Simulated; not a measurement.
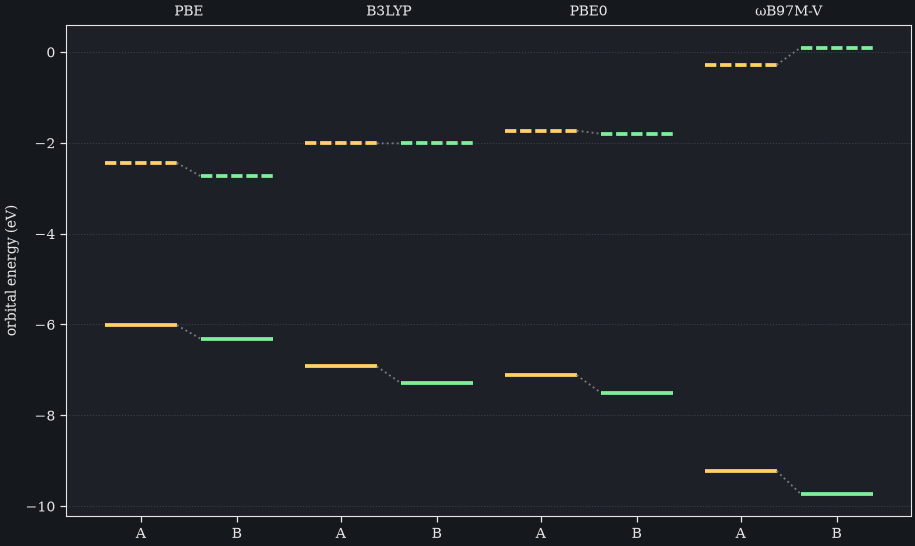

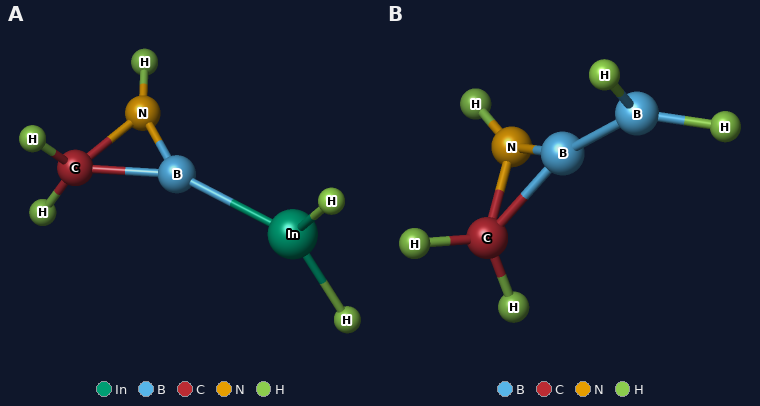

One change: A, CH₅BInN (SMILES [InH2][B]1CN1), becomes B, CH₅B₂N (SMILES BB1CN1). InH₂ on B is replaced by BH₂. HOMO (solid) and LUMO (dashed) computed in def2-TZVPP at PBE0-D4/def2-TZVP geometries, both minima by their frequencies, gas phase. Empty levels above zero depend strongly on the basis.

**What does the change do to HOMO and LUMO?**

PBE: the HOMO falls by 0.30 eV, the LUMO falls by 0.30 eV, and the separation goes from 3.57 to 3.58 eV. B3LYP: the HOMO falls by 0.36 eV, the LUMO hardly moves, and the separation goes from 4.91 to 5.28 eV. PBE0: the HOMO falls by 0.38 eV, the LUMO falls by 0.07 eV, and the separation goes from 5.38 to 5.70 eV. ωB97M-V: the HOMO falls by 0.50 eV, the LUMO rises by 0.38 eV, and the separation goes from 8.94 to 9.82 eV.

**Do the functionals agree on the effect?**

Not on every direction; the HOMO shift lies between −0.50 and −0.30 eV and the LUMO shift between −0.30 and 0.38 eV, while the separations themselves differ by up to 6.2 eV between functionals.

Known limits of this run: core potentials past krypton; spin-orbit coupling is left out, and with In it can shift these values.
